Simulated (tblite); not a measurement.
# Run report: AlBH4O5, geometry relaxation

The run: geometry relaxation of AlBH4O5. Method and program: GFN2-xTB geometry optimisation, gas phase (tblite 0.8.0).

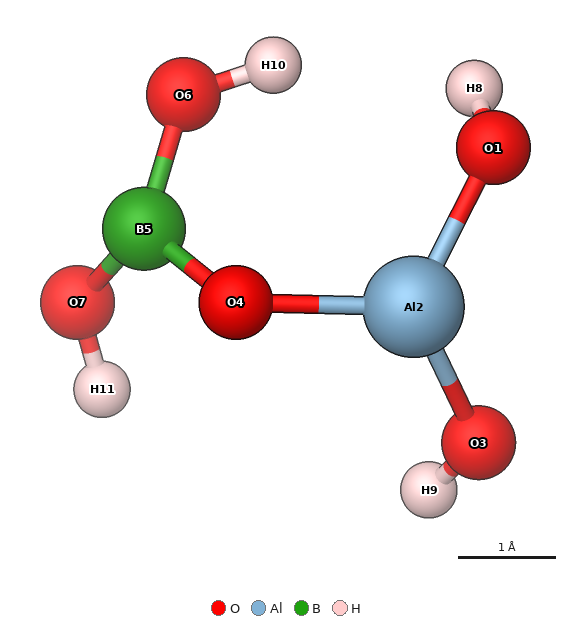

*The input geometry (ball-and-stick view, seen at a tilt; atoms are numbered from 1 in the order of the input). Sticks mark near contacts.*

### Input file
```
{"job": {"kind": "relax", "xc": "GFN2-xTB", "basis": "xTB"}, "charge": 0, "multiplicity": 1}
O      1.144702    -1.598841    -0.778049
Al     0.097815    -1.050909     0.670512
O     -1.445361    -2.042167     0.997536
O     -0.030940     0.790069     0.928281
B     -0.354376     1.792772    -0.156329
O      0.366261     1.603199    -1.455156
O     -1.745169     2.255985    -0.228611
H      1.005736    -1.350202    -1.672965
H     -2.347016    -1.670401     0.958142
H      0.747400     0.741921    -1.737507
H     -2.500596     1.826333     0.230141
```

The first line tells a small driver script what to run in tblite; the rest is the geometry in Å.

Command:
```bash
OMP_NUM_THREADS=1 python <driver script> task.json out
```

### What the program printed
```
step      E/eV     max force
  0    -676.43384    4.403
  1    -677.28318    3.394
  2    -678.57265    2.069
  3    -678.91245    1.812
  4    -678.99013    0.699
  5    -679.02489    0.588
  6    -679.07745    1.021
  7    -679.14400    1.295
  8    -679.23955    1.492
  9    -679.35512    1.323
 10    -679.45395    0.618
 11    -679.47512    0.716
 12    -679.50175    0.385
 13    -679.51669    0.316
 14    -679.52479    0.281
 15    -679.53730    0.358
 16    -679.55875    0.496
 17    -679.58594    0.601
 18    -679.61109    0.508
 19    -679.63434    0.489
 20    -679.65319    0.567
 21    -679.67175    0.864
 22    -679.70532    0.527
 23    -679.77363    0.807
 24    -679.80056    0.475
 25    -679.81368    1.231
 26    -679.84889    0.591
 27    -679.86813    0.394
 28    -679.89277    0.917
 29    -679.91352    0.885
 30    -679.93196    0.336
 31    -679.94332    0.465
 32    -679.95630    0.375
 33    -679.97070    0.271
 34    -679.98041    0.349
 35    -679.98716    0.248
 36    -679.99173    0.183
 37    -679.99467    0.166
 38    -679.99605    0.102
 39    -679.99676    0.067
 40    -679.99751    0.070
 41    -679.99828    0.076
 42    -679.99893    0.054
 43    -679.99928    0.041
 44    -679.99945    0.031
 45    -679.99956    0.028
 46    -679.99965    0.029
 47    -679.99975    0.023
 48    -679.99988    0.036
 49    -680.00005    0.049
 50    -680.00024    0.048
 51    -680.00043    0.046
 52    -680.00059    0.036
 53    -680.00073    0.033
 54    -680.00087    0.038
 55    -680.00098    0.032
 56    -680.00106    0.022
 57    -680.00110    0.020
 58    -680.00114    0.020
 59    -680.00120    0.027
 60    -680.00131    0.044
 61    -680.00147    0.048
 62    -680.00162    0.035
 63    -680.00173    0.027
 64    -680.00182    0.029
 65    -680.00192    0.033
 66    -680.00202    0.025
 67    -680.00208    0.019
 68    -680.00211    0.019
 69    -680.00214    0.019
 70    -680.00219    0.027
 71    -680.00231    0.039
 72    -680.00248    0.041
 73    -680.00263    0.031
 74    -680.00271    0.020
 75    -680.00273    0.023
 76    -680.00277    0.028
 77    -680.00284    0.030
 78    -680.00298    0.046
 79    -680.00317    0.047
 80    -680.00331    0.041
 81    -680.00336    0.016
 82    -680.00338    0.015
 83    -680.00341    0.014
 84    -680.00348    0.019
 85    -680.00359    0.026
 86    -680.00370    0.021
 87    -680.00376    0.009
 88    -680.00377    0.006
```

### Trajectory as extended XYZ (Å, eV, eV/Å), 20 of the 31 frames kept, from step=0 to step=88
```
11
Properties=species:S:1:pos:R:3:forces:R:3 step=0 energy=-676.43384
O     1.1447   -1.5988   -0.7780   -1.1770   0.5230   2.9380
Al    0.0978   -1.0509    0.6705   -1.6070   0.7580  -2.2860
O    -1.4454   -2.0422    0.9975    1.4930   1.7500  -0.2900
O    -0.0309    0.7901    0.9283   -0.4160  -0.2170  -2.4010
B    -0.3544    1.7928   -0.1563   -1.4760  -4.0250  -1.0030
O     0.3663    1.6032   -1.4552   -1.3210   0.5580   2.0690
O    -1.7452    2.2560   -0.2286    2.3380  -0.6110   0.1250
H     1.0057   -1.3502   -1.6730   -0.0820   0.0360  -0.4550
H    -2.3470   -1.6704    0.9581    1.0800  -0.3780   0.1840
H     0.7474    0.7419   -1.7375   -0.3440   1.1570   1.1810
H    -2.5006    1.8263    0.2301    1.5100   0.4490  -0.0620
11
Properties=species:S:1:pos:R:3:forces:R:3 step=6 energy=-679.07745
O     1.0243   -1.5195   -0.6595    0.1590  -0.1020   0.0790
Al   -0.0451   -0.9739    0.4729   -0.1710  -0.1840  -0.0060
O    -1.3261   -1.8854    0.9696   -0.0900  -0.1950   0.0530
O    -0.0987    0.6591    0.7739   -0.4030   0.7040  -0.6200
B    -0.4628    1.5167   -0.2427   -0.0730   0.1780  -0.2230
O     0.2670    1.6535   -1.3977   -0.2170  -0.4040   0.2910
O    -1.6255    2.2264   -0.2430    0.0550  -0.3120   0.0610
H     1.0421   -1.4035   -1.5927    0.2690  -0.2110  -0.4010
H    -2.2555   -1.7177    1.0011   -0.1510  -0.1080   0.2320
H     0.7703    0.8623   -1.6031    0.3090   0.4080   0.2490
H    -2.3516    1.8797    0.2774    0.3120   0.2270   0.2850
11
Properties=species:S:1:pos:R:3:forces:R:3 step=9 energy=-679.35512
O     1.0208   -1.5061   -0.6768    0.3110  -0.1140  -0.4360
Al   -0.1103   -0.9990    0.3955   -0.1250   0.4760   0.0530
O    -1.3449   -1.8948    0.9805   -0.3600  -0.5230   0.1700
O    -0.2523    0.6469    0.6850    0.3200   0.4310  -0.5860
B    -0.4934    1.5552   -0.3220   -0.7360  -0.2880  -0.4250
O     0.2141    1.6328   -1.4989    0.5160  -0.7040   0.9930
O    -1.6816    2.2230   -0.2852   -0.0690  -0.0540   0.4560
H     1.1632   -1.5196   -1.6145    0.1600  -0.1960   0.0920
H    -2.2751   -1.7820    1.1108   -0.0350  -0.0650   0.1740
H     0.9472    0.9860   -1.4764   -0.4850   0.7250  -0.0620
H    -2.2492    1.9553    0.4579    0.5030   0.3130  -0.4290
11
Properties=species:S:1:pos:R:3:forces:R:3 step=15 energy=-679.53730
O     1.0130   -1.4945   -0.7096   -0.0300  -0.0220  -0.1110
Al   -0.1774   -1.0162    0.3264   -0.0230   0.1820   0.0960
O    -1.3667   -1.9569    0.9859   -0.0060  -0.1520  -0.0590
O    -0.2949    0.6411    0.5978   -0.1700  -0.1170  -0.2300
B    -0.5997    1.5184   -0.4127    0.2470   0.2140   0.0760
O     0.2095    1.6280   -1.4979   -0.1110   0.1000   0.1490
O    -1.7260    2.2703   -0.3022    0.2830  -0.2180   0.0170
H     1.2757   -1.6419   -1.6068    0.1030  -0.1690   0.0620
H    -2.2772   -1.8413    1.2233    0.0430  -0.0480   0.1150
H     1.0241    1.1319   -1.3835   -0.1570   0.0500  -0.0450
H    -2.1420    2.0589    0.5352   -0.1780   0.1810  -0.0700
11
Properties=species:S:1:pos:R:3:forces:R:3 step=18 energy=-679.61109
O     0.9716   -1.4890   -0.7541    0.0580  -0.0710  -0.2050
Al   -0.2073   -1.0723    0.3205    0.0410   0.4390  -0.1970
O    -1.3799   -2.0624    0.9533   -0.0320   0.0640   0.0680
O    -0.3006    0.6044    0.5516   -0.3390  -0.2780  -0.2560
B    -0.5975    1.5385   -0.4119    0.0200   0.2520   0.1340
O     0.1979    1.7348   -1.4861    0.3170  -0.2490   0.2320
O    -1.7004    2.3139   -0.3203   -0.0880  -0.0360   0.3100
H     1.3696   -1.7735   -1.5690   -0.0730  -0.1100   0.3100
H    -2.2386   -1.8907    1.3274    0.1720  -0.0920   0.0130
H     0.9894    1.2047   -1.3637   -0.0010   0.0550  -0.2980
H    -2.1658    2.1893    0.5085   -0.0750   0.0260  -0.1110
11
Properties=species:S:1:pos:R:3:forces:R:3 step=24 energy=-679.80056
O     0.9240   -1.5089   -0.8691    0.2240  -0.0620  -0.1570
Al   -0.2878   -1.1392    0.1705    0.0070   0.4700   0.0680
O    -1.3488   -2.1479    0.9195   -0.1100  -0.3120   0.1940
O    -0.5049    0.5070    0.3907   -0.1920   0.1090  -0.1660
B    -0.6231    1.6226   -0.3908   -0.0110   0.0880  -0.2440
O     0.2662    1.8981   -1.3836    0.0490  -0.0020   0.2140
O    -1.6827    2.4710   -0.2741    0.2960   0.0360   0.1430
H     1.4923   -2.0672   -1.3780   -0.0410  -0.1390   0.0300
H    -2.0797   -2.0342    1.5137    0.0200  -0.0360  -0.0310
H     1.0269    1.3088   -1.4426   -0.4010   0.0710   0.1150
H    -2.2439    2.3877    0.4997    0.1590  -0.2240  -0.1680
11
Properties=species:S:1:pos:R:3:forces:R:3 step=27 energy=-679.86813
O     0.9270   -1.5307   -0.9177   -0.2140   0.1780   0.1960
Al   -0.3153   -1.1406    0.1133    0.1080  -0.1130   0.0750
O    -1.3192   -2.1916    0.9190    0.1590  -0.0310  -0.0120
O    -0.5961    0.4896    0.3199   -0.2170   0.0350  -0.2330
B    -0.6397    1.6544   -0.3925    0.1080   0.1280   0.0230
O     0.3075    1.9746   -1.2995    0.1320   0.0840  -0.2230
O    -1.6379    2.5579   -0.2390   -0.0500   0.0690   0.1970
H     1.5060   -2.1792   -1.2859   -0.0070  -0.1730  -0.0290
H    -2.0057   -2.0889    1.5661    0.0140  -0.0220  -0.0590
H     0.9932    1.3279   -1.4904   -0.2960   0.0290   0.2580
H    -2.2813    2.4244    0.4628    0.2620  -0.1840  -0.1930
11
Properties=species:S:1:pos:R:3:forces:R:3 step=33 energy=-679.97070
O     0.9294   -1.5493   -0.9327   -0.0810   0.1820   0.0670
Al   -0.3426   -1.1234    0.0446   -0.0230   0.0910  -0.0050
O    -1.2108   -2.2074    0.9373    0.0210  -0.1330   0.0920
O    -0.8030    0.4803    0.1132    0.1580  -0.0520  -0.2140
B    -0.6466    1.7363   -0.4093   -0.0440  -0.0080  -0.0800
O     0.3781    2.0586   -1.2233   -0.1250   0.2370  -0.0340
O    -1.5643    2.6932   -0.1352    0.1510  -0.0110  -0.0290
H     1.4490   -2.3093   -1.1478    0.0200  -0.1090  -0.0250
H    -1.9000   -2.1661    1.5849   -0.0490  -0.0260   0.0050
H     0.9182    1.3211   -1.4907    0.1500  -0.2020   0.0650
H    -2.2690    2.3637    0.4151   -0.1790   0.0310   0.1570
11
Properties=species:S:1:pos:R:3:forces:R:3 step=39 energy=-679.99676
O     0.9314   -1.5412   -0.9242    0.0310  -0.0540   0.0030
Al   -0.3630   -1.1305    0.0309   -0.0050  -0.0170   0.0110
O    -1.1884   -2.2235    0.9633    0.0120   0.0320   0.0250
O    -0.8164    0.4695    0.0121    0.0090   0.0240  -0.0510
B    -0.6618    1.7470   -0.4549   -0.0100  -0.0090   0.0460
O     0.3759    2.0829   -1.2510   -0.0210  -0.0470   0.0260
O    -1.5570    2.7021   -0.1112   -0.0020  -0.0400   0.0110
H     1.4304   -2.3231   -1.1254   -0.0430   0.0340   0.0120
H    -1.8966   -2.1935    1.5928    0.0050  -0.0300  -0.0270
H     0.9412    1.3300   -1.4330   -0.0040   0.0620  -0.0250
H    -2.2572    2.3780    0.4566    0.0270   0.0430  -0.0310
11
Properties=species:S:1:pos:R:3:forces:R:3 step=42 energy=-679.99893
O     0.9328   -1.5495   -0.9237   -0.0140   0.0080  -0.0040
Al   -0.3727   -1.1329    0.0134    0.0200   0.0360   0.0310
O    -1.1712   -2.2191    0.9721   -0.0060  -0.0150   0.0090
O    -0.8421    0.4624   -0.0272    0.0200  -0.0100  -0.0370
B    -0.6673    1.7486   -0.4593    0.0080  -0.0180   0.0470
O     0.3810    2.0941   -1.2362   -0.0400   0.0260   0.0090
O    -1.5461    2.7097   -0.0965    0.0140   0.0380  -0.0350
H     1.4226   -2.3405   -1.1037    0.0080  -0.0280  -0.0060
H    -1.8822   -2.2144    1.5978   -0.0170  -0.0180  -0.0020
H     0.9426    1.3456   -1.4374    0.0350  -0.0110  -0.0310
H    -2.2588    2.3937    0.4566   -0.0290  -0.0080   0.0200
11
Properties=species:S:1:pos:R:3:forces:R:3 step=48 energy=-679.99988
O     0.9305   -1.5561   -0.9248   -0.0060   0.0100   0.0170
Al   -0.3670   -1.1353    0.0218   -0.0200   0.0150  -0.0070
O    -1.1717   -2.2233    0.9750    0.0150   0.0100   0.0050
O    -0.8350    0.4599   -0.0309    0.0010   0.0170   0.0100
B    -0.6660    1.7491   -0.4549    0.0030   0.0060  -0.0020
O     0.3797    2.1008   -1.2333   -0.0250   0.0260   0.0030
O    -1.5466    2.7122   -0.0974    0.0210  -0.0170  -0.0130
H     1.4218   -2.3466   -1.1024    0.0080  -0.0310  -0.0080
H    -1.8854   -2.2246    1.5978   -0.0100  -0.0130  -0.0050
H     0.9434    1.3573   -1.4480    0.0140  -0.0040  -0.0080
H    -2.2653    2.4044    0.4532   -0.0010  -0.0190   0.0070
11
Properties=species:S:1:pos:R:3:forces:R:3 step=51 energy=-680.00043
O     0.9292   -1.5611   -0.9196    0.0170  -0.0010   0.0090
Al   -0.3638   -1.1318    0.0288   -0.0240   0.0030  -0.0310
O    -1.1670   -2.2187    0.9828   -0.0020  -0.0060   0.0120
O    -0.8327    0.4623   -0.0332    0.0140   0.0150  -0.0010
B    -0.6667    1.7508   -0.4602    0.0260  -0.0070   0.0370
O     0.3779    2.1080   -1.2367   -0.0150   0.0230  -0.0170
O    -1.5463    2.7113   -0.0962   -0.0050   0.0110  -0.0210
H     1.4154   -2.3541   -1.1022   -0.0040  -0.0110   0.0040
H    -1.8933   -2.2382    1.5904   -0.0020  -0.0040   0.0010
H     0.9479    1.3699   -1.4535    0.0050  -0.0080  -0.0050
H    -2.2621    2.3993    0.4556   -0.0100  -0.0160   0.0120
11
Properties=species:S:1:pos:R:3:forces:R:3 step=57 energy=-680.00110
O     0.9310   -1.5665   -0.9115    0.0030  -0.0040  -0.0010
Al   -0.3634   -1.1323    0.0332    0.0030   0.0090   0.0060
O    -1.1676   -2.2173    0.9895   -0.0120   0.0050  -0.0150
O    -0.8145    0.4675   -0.0231    0.0070   0.0060  -0.0050
B    -0.6610    1.7550   -0.4575   -0.0040   0.0000  -0.0060
O     0.3725    2.1176   -1.2466   -0.0030   0.0020   0.0020
O    -1.5518    2.7090   -0.1017    0.0010  -0.0120   0.0060
H     1.4094   -2.3616   -1.1050   -0.0060  -0.0080   0.0100
H    -1.9048   -2.2497    1.5835    0.0120   0.0050   0.0010
H     0.9492    1.3839   -1.4616    0.0030   0.0000  -0.0030
H    -2.2606    2.3921    0.4568   -0.0050  -0.0050   0.0070
11
Properties=species:S:1:pos:R:3:forces:R:3 step=63 energy=-680.00173
O     0.9359   -1.5792   -0.9020    0.0130  -0.0150  -0.0190
Al   -0.3605   -1.1271    0.0319    0.0140  -0.0180   0.0000
O    -1.1730   -2.2139    0.9779   -0.0120   0.0050   0.0040
O    -0.7980    0.4748   -0.0306   -0.0110  -0.0150   0.0040
B    -0.6581    1.7647   -0.4599    0.0010  -0.0040   0.0060
O     0.3710    2.1366   -1.2508   -0.0210   0.0110  -0.0030
O    -1.5570    2.7071   -0.0937    0.0070   0.0060  -0.0110
H     1.3941   -2.3888   -1.0868   -0.0110   0.0140   0.0150
H    -1.8987   -2.2614    1.5846    0.0020   0.0110  -0.0050
H     0.9467    1.4049   -1.4759    0.0050   0.0110   0.0060
H    -2.2640    2.3799    0.4615    0.0140  -0.0070   0.0020
11
Properties=species:S:1:pos:R:3:forces:R:3 step=66 energy=-680.00202
O     0.9387   -1.5845   -0.9014   -0.0070   0.0080  -0.0050
Al   -0.3582   -1.1282    0.0304   -0.0040  -0.0070   0.0020
O    -1.1794   -2.2118    0.9726    0.0070   0.0010   0.0040
O    -0.7936    0.4748   -0.0311    0.0110  -0.0110   0.0000
B    -0.6580    1.7650   -0.4607   -0.0160   0.0160  -0.0120
O     0.3656    2.1432   -1.2563   -0.0160  -0.0050   0.0170
O    -1.5603    2.7050   -0.0951    0.0160  -0.0080   0.0030
H     1.3917   -2.3976   -1.0807    0.0040  -0.0080   0.0070
H    -1.8980   -2.2624    1.5871   -0.0030   0.0150  -0.0100
H     0.9504    1.4175   -1.4769    0.0010   0.0060  -0.0030
H    -2.2605    2.3768    0.4681    0.0060  -0.0060  -0.0020
11
Properties=species:S:1:pos:R:3:forces:R:3 step=72 energy=-680.00248
O     0.9416   -1.5966   -0.9001    0.0170  -0.0290  -0.0100
Al   -0.3537   -1.1287    0.0280    0.0100  -0.0040  -0.0060
O    -1.1776   -2.2093    0.9704   -0.0040  -0.0020   0.0070
O    -0.7775    0.4754   -0.0402   -0.0210   0.0120  -0.0050
B    -0.6584    1.7692   -0.4645    0.0240  -0.0240   0.0210
O     0.3572    2.1620   -1.2607    0.0250   0.0080  -0.0260
O    -1.5628    2.6995   -0.0843   -0.0300   0.0070   0.0060
H     1.3790   -2.4234   -1.0570    0.0030   0.0130  -0.0010
H    -1.9022   -2.2550    1.5779   -0.0110   0.0090   0.0030
H     0.9510    1.4465   -1.4904   -0.0090   0.0060   0.0020
H    -2.2582    2.3582    0.4768   -0.0040   0.0040   0.0070
11
Properties=species:S:1:pos:R:3:forces:R:3 step=75 energy=-680.00273
O     0.9431   -1.6022   -0.9041   -0.0030  -0.0080   0.0110
Al   -0.3507   -1.1308    0.0253    0.0030  -0.0010  -0.0020
O    -1.1781   -2.2089    0.9696   -0.0010   0.0120   0.0000
O    -0.7735    0.4742   -0.0411    0.0040  -0.0020  -0.0070
B    -0.6566    1.7686   -0.4627   -0.0060   0.0060  -0.0030
O     0.3537    2.1675   -1.2640   -0.0030   0.0060   0.0100
O    -1.5660    2.6947   -0.0799    0.0030   0.0000  -0.0020
H     1.3789   -2.4317   -1.0478    0.0160  -0.0090  -0.0130
H    -1.9065   -2.2416    1.5738   -0.0040   0.0050   0.0010
H     0.9525    1.4573   -1.4960   -0.0080  -0.0060   0.0010
H    -2.2584    2.3506    0.4831   -0.0010  -0.0010   0.0050
11
Properties=species:S:1:pos:R:3:forces:R:3 step=81 energy=-680.00336
O     0.9497   -1.6342   -0.9020    0.0030   0.0090   0.0140
Al   -0.3403   -1.1352    0.0173   -0.0030  -0.0010   0.0000
O    -1.1832   -2.1932    0.9707   -0.0050  -0.0040  -0.0020
O    -0.7535    0.4718   -0.0592   -0.0010  -0.0070  -0.0040
B    -0.6580    1.7727   -0.4649    0.0000  -0.0050   0.0000
O     0.3442    2.1922   -1.2661   -0.0030   0.0010   0.0000
O    -1.5765    2.6829   -0.0667    0.0090   0.0000   0.0060
H     1.3886   -2.4645   -1.0326   -0.0010   0.0020  -0.0090
H    -1.9222   -2.2102    1.5625   -0.0030   0.0040   0.0070
H     0.9454    1.4874   -1.5086    0.0040   0.0060  -0.0070
H    -2.2558    2.3281    0.5056   -0.0020  -0.0060  -0.0050
11
Properties=species:S:1:pos:R:3:forces:R:3 step=84 energy=-680.00348
O     0.9519   -1.6364   -0.8977    0.0170  -0.0080   0.0010
Al   -0.3386   -1.1355    0.0186   -0.0020  -0.0140   0.0030
O    -1.1853   -2.1924    0.9697   -0.0110  -0.0040   0.0040
O    -0.7464    0.4716   -0.0608   -0.0150   0.0070   0.0000
B    -0.6567    1.7728   -0.4651    0.0030   0.0030   0.0000
O     0.3410    2.1974   -1.2688    0.0110  -0.0010  -0.0070
O    -1.5763    2.6799   -0.0631   -0.0090   0.0010   0.0120
H     1.3848   -2.4696   -1.0302    0.0010   0.0080  -0.0080
H    -1.9254   -2.2066    1.5603   -0.0020   0.0020   0.0070
H     0.9451    1.4960   -1.5138    0.0040   0.0070  -0.0070
H    -2.2556    2.3207    0.5067    0.0020  -0.0010  -0.0030
11
Properties=species:S:1:pos:R:3:forces:R:3 step=88 energy=-680.00377
O     0.9614   -1.6463   -0.8883   -0.0060   0.0000   0.0010
Al   -0.3352   -1.1410    0.0169   -0.0030  -0.0010   0.0000
O    -1.1951   -2.1867    0.9700   -0.0030  -0.0020   0.0010
O    -0.7412    0.4667   -0.0715    0.0010   0.0000  -0.0010
B    -0.6560    1.7712   -0.4655   -0.0010   0.0030  -0.0020
O     0.3361    2.2065   -1.2708    0.0020   0.0010   0.0020
O    -1.5766    2.6723   -0.0511    0.0000  -0.0010  -0.0020
H     1.3918   -2.4785   -1.0341    0.0040   0.0040   0.0020
H    -1.9360   -2.1835    1.5601    0.0020  -0.0010   0.0000
H     0.9442    1.5118   -1.5243    0.0010   0.0000  -0.0040
H    -2.2551    2.3052    0.5145    0.0020  -0.0030   0.0020
```

### Key numbers

- outcome: converged
- total energy: −680.0038 eV
- hardware: 1 CPU thread, shared host
- wall time: 0.92 s
- peak memory: 0.17 GiB

Hardware used: one thread of AMD EPYC 7R43. The machine was shared with other jobs.
